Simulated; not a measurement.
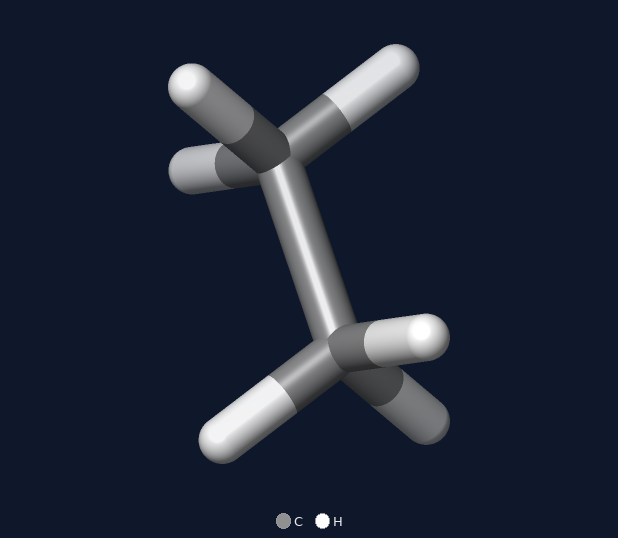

The computed structure is the end point of a PBE0-D4/def2-TZVP optimisation. Properties computed with RKS B3LYP-D4/def2-TZVPP.

Computed properties:

The species is C₂H₆.
- dispersion correction: −11.3 kJ/mol

Run time: a run of the B3LYP-D4/def2-TZVPP calculation behind this (8 atoms in its input) took 0.25 s (wall time) on 4 threads of AMD EPYC 9R45. The host was shared, and the program was a development build.
